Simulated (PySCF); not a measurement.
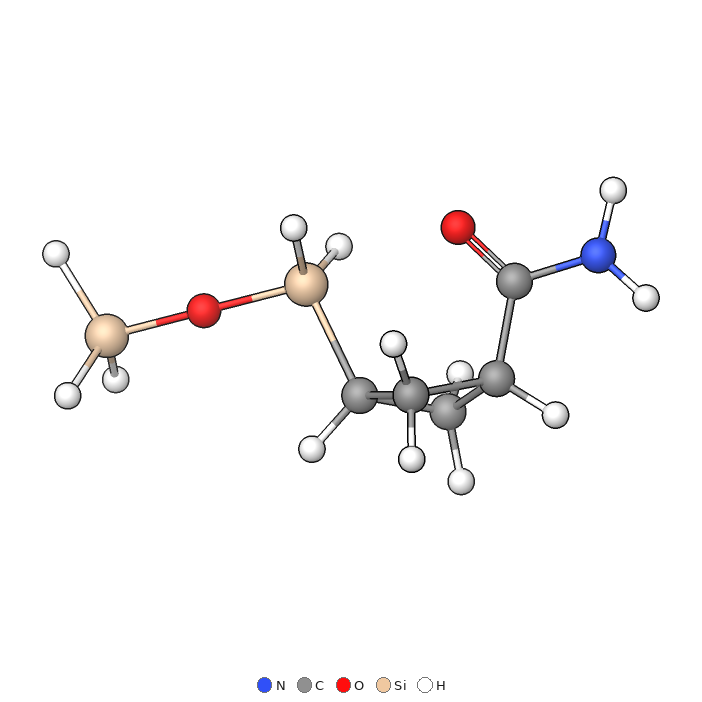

The geometry was computed by an optimisation with GFN2-xTB. No frequency run is at hand to confirm it as a minimum. Level of theory: PBE0/pcSseg-1, gas phase (PySCF 2.14.0).

Question: What is the HOMO energy (Kohn–Sham orbital)?

Answer: −7.36 eV.

Question: What is the HOMO–LUMO gap?

Answer: 7.68 eV.

Question: What is the dipole moment?

Answer: 5.66 D.

The geometry is semi-empirical. Around Si such bond lengths and angles can be off by a tenth of an ångström or more and by several degrees, and values that hang on the shape move with them.

Time and hardware: the PBE0/pcSseg-1 NMR shielding run behind this (23 atoms in its input) took 2 min on one thread of Arm Neoverse N1, with a peak memory of 1.1 GiB. The host was shared, so the time is rough.
